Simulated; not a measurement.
# States layer by layer in F/Ni(111)

The density of states of F/Ni(111), projected onto the atoms of each layer (PBE, 6 × 6 k-points in the plane). Symbols along the top name the layers, the dashed line is the Fermi level. The brightest or darkest 1 % of values share one colour.

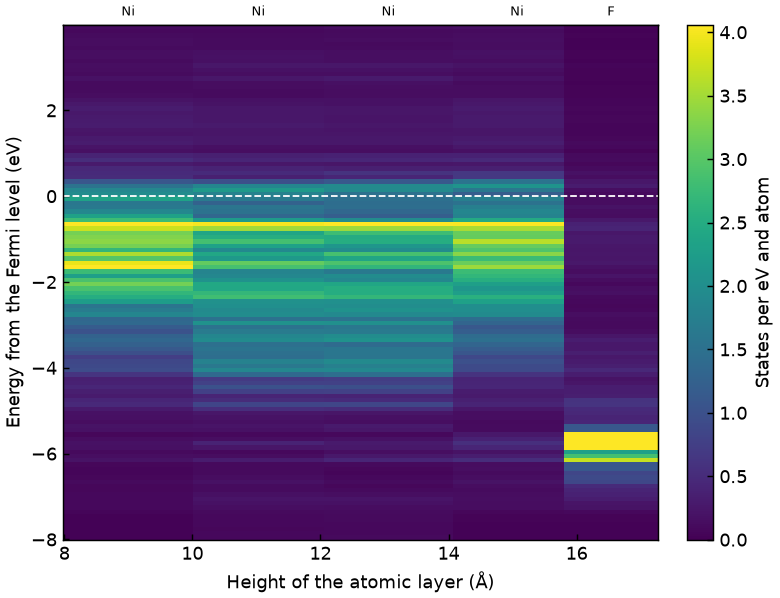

The filled F states in this window gather around −5.8 eV: 72 % of them lie within 0.75 eV of it. Within 1 eV of the Fermi level the Ni layer at 9.0 Å has the most states, 1.80 per eV and atom, and the F layer at 16.5 Å (one atom a cell, where full layers have four) the fewest, 0.19. There is one F atom to 21.5 Å² of surface. F sits on the upper face alone, in fcc hollows; whether it would rather sit elsewhere isn't told here. The lower face is bare.

Unless a measurement is named, the values are calculated.

The run (relaxation of atoms and DOS, PBE, spin-polarised, Ni16F, 17 atoms, k-mesh 6×6×1, cutoff 420 eV) took 95 s on 4 threads of AMD EPYC 9R45 (Zen 5), shared host.
